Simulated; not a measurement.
# Calculations on CH$_{3}$OS

**1. Relaxation**

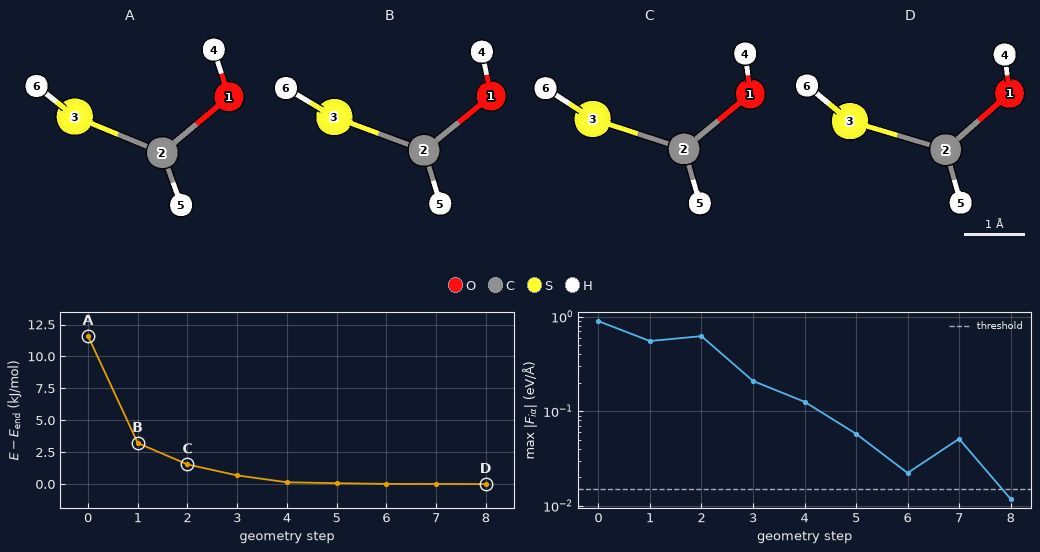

Frames of a relaxation of CH3OS (charge −1), marked on the history of the run. A ball-and-stick model, seen at a tilt.

The run was meant to prepare an end point of a later path (torsion) calculation, from a guessed geometry; whether the relaxed structure still is that end point isn't judged here.

These are results of RKS PBE-D4/def2-SVP, not measurements. (no spin polarisation; force threshold 0.015 eV/Å; at most 40 steps)

### What happens along the run?

Over 8 geometry steps the energy falls by 11.6 kJ/mol. Largest force component: 0.9 eV/Å at the start, 0.012 eV/Å at the end. H4 moves most after the best rigid fit: 0.23 Å. Largest moves by element: H 0.23 Å, O 0.13 Å, S 0.11 Å, C 0.09 Å. Some distances before and after: C2–S3 1.850 → 1.954 Å, S3–H6 1.349 → 1.377 Å, C2–H5 1.115 → 1.133 Å, O1–H4 0.963 → 0.971 Å. Among the angles between lasting bonds that change: S3–C2–H5 101.4° → 94.2°, C2–O1–H4 104.6° → 100.5°, C2–S3–H6 95.2° → 98.9°. Among other motions, groups turn about O1–C2 by about 20°. The run took 6.3 s on 1 thread of Intel(R) Xeon(R) 6975P-C (Granite Rapids) (shared host), peak memory 0.14 GiB. From step 0 to 1: H6 moves most (0.19 Å), energy −8.39 kJ/mol. From step 1 to 2: H4 moves most (0.08 Å), energy −1.68 kJ/mol. From step 2 to 8: S3 moves most (0.06 Å), energy −1.54 kJ/mol.

```csv
step,"E − E(0), kJ/mol","largest force component, eV/Å"
0,0.00,0.8975
1,-8.39,0.5530
2,-10.06,0.6227
3,-10.92,0.2092
4,-11.46,0.1261
5,-11.53,0.0578
6,-11.59,0.0223
7,-11.59,0.0511
8,-11.61,0.0118
```

Limits of the set-up: the basis has no diffuse functions, which an anion needs.

**2. Relaxation**

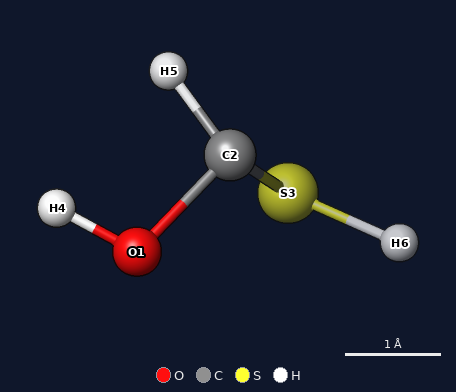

Starting structure of CH3OS (charge −1). The picture is a ball-and-stick view, seen from a free direction.

The run was meant to prepare an end point of a later path (torsion) calculation, from a guessed geometry; whether the relaxed structure still is that end point isn't judged here.

Computed with RKS PBE-D4/def2-SVP.

Input
```yaml
crystal:
  periodic: [false, false, false]
  atoms:
    - { symbol: O, position_ang: [-1.14162, -0.54638, -0.53772] }
    - { symbol: C, position_ang: [-0.25029, 0.57587, -0.21008] }
    - { symbol: S, position_ang: [-1.21318, 2.1526, -0.31145] }
    - { symbol: H, position_ang: [-1.27575, -1.00235, 0.30025] }
    - { symbol: H, position_ang: [-0.12539, 0.4637, 0.89187] }
    - { symbol: H, position_ang: [-0.72494, 2.51755, -1.51435] }
total_charge: -1
basis:
  gaussian: { orbitals: def2-SVP }
hamiltonian:
  xc: pbe
  dispersion: d4
relax:
  f_tol: 0.015
  max_steps: 40
```

Command:
```bash
dft run input.yaml --threads 1 --pin off --max-ram 2048MiB --backend cpu --events-out ev --progress --plain --runs-dir out
```

Q: Predict the outcome.

A: The largest move after the best rigid fit is that of H4, 0.70 Å. Largest moves by element: H 0.70 Å, O 0.34 Å, C 0.24 Å, S 0.17 Å. Some distances before and after: C2–S3 1.850 → 1.888 Å, S3–H6 1.349 → 1.387 Å, C2–H5 1.115 → 1.143 Å, O1–H4 0.963 → 0.992 Å. Bond angles that change, for instance: S3–C2–H5 101.4° → 93.7°, C2–S3–H6 95.2° → 101.7°, O1–C2–H5 102.2° → 108.6°. Among other motions, groups turn about O1–C2 by about 65°. The energy falls by 6.99 kcal/mol in 10 geometry steps. Largest force component: 0.75 eV/Å at the start, 0.012 eV/Å at the end.

History of the run:

```tsv
step	E − E(0), kcal/mol	largest force component, eV/Å
0	0.00	0.7511
1	-2.51	1.6103
2	-2.88	2.3598
3	-5.55	0.6442
4	-5.75	0.9038
5	-6.72	0.3973
6	-6.89	0.1599
7	-6.92	0.1300
8	-6.98	0.0750
9	-6.99	0.0512
10	-6.99	0.0121
```

Final geometry:

```xyz
6

O    -0.8355   -0.6679   -0.4659
C    -0.0481    0.4896   -0.1194
S    -1.1434    2.0247   -0.2164
H    -1.7312   -0.5980   -0.0463
H     0.0464    0.5383    1.0187
H    -1.0194    2.3743   -1.5523
```

After the run, drawn alike:

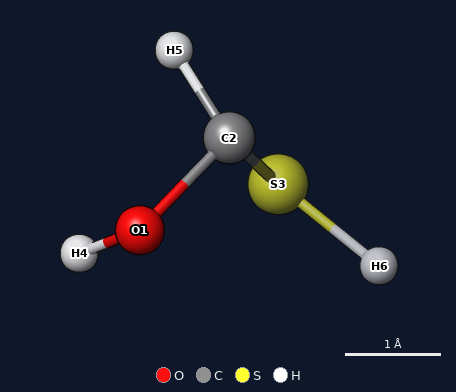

Limits of the set-up: the basis has no diffuse functions, which an anion needs.

**3. Path**

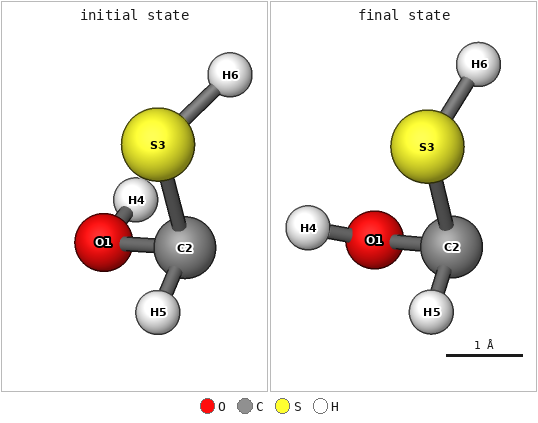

The two relaxed end points of a path for CH3OS (charge −1). A ball-and-stick model, seen from a free direction.

These are results of an electronic-structure code, RKS PBE-D4/def2-SVP, not measurements.

Settings: 7 movable images; climbing image; force threshold 0.05 eV/Å; iteration limit 60.

Start:
```xyz
6

O    -1.0897   -0.6491   -0.5979
C    -0.3323    0.5415   -0.1786
S     1.5119   -0.0060    0.1643
H    -1.4825   -0.9173    0.2490
H    -0.0938    1.0184   -1.1778
H     1.4863    0.0124    1.5410
```

End:
```xyz
6

O    -1.3545   -0.2740    0.0391
C    -0.3052    0.6946   -0.1626
S     1.3590   -0.1256    0.1887
H    -1.0763   -1.1482   -0.3373
H    -0.1062    0.7877   -1.2843
H     1.4832    0.0654    1.5563
```

**Predict the minimum-energy path and its barrier.**

The energy climbs by 29.6 kJ/mol to image 4 and then falls by 27.0 kJ/mol, so the end point sits at +2.6 kJ/mol. The motion is a rotation about the O1–C2 bond by about 225°. No bond forms or breaks between the ends. Among the angles between lasting bonds that change up to the highest image: O1–C2–H5 101.4° → 104.5°. The band converged in 14 iterations. The largest component of the band force went from 140 to 0.017 eV/Å. The climbing image converged on the top of the path. Its vibrational analysis gives one imaginary mode (379i cm⁻¹), as a transition state must have.

Energies of the converged images:

| image | path (Å) | E (kJ/mol) |
| --- | --- | --- |
| 0 | 0.00 | 0.0 |
| 1 | 0.39 | 4.3 |
| 2 | 0.77 | 13.5 |
| 3 | 1.16 | 23.8 |
| 4 | 1.55 | 29.6 |
| 5 | 1.86 | 24.0 |
| 6 | 2.18 | 12.0 |
| 7 | 2.50 | 4.7 |
| 8 | 2.82 | 2.6 |

The geometry at the top of the path:

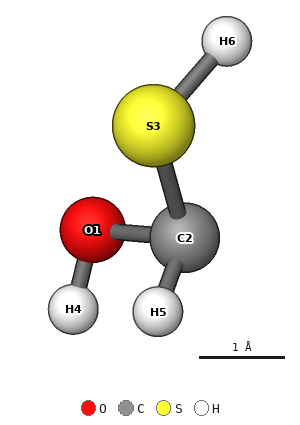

Limits of the set-up: the basis has no diffuse functions, which an anion needs.

Cost: 56 s on 1 thread of Intel(R) Xeon(R) 6975P-C (Granite Rapids), on a shared host, peak memory 0.12 GiB.
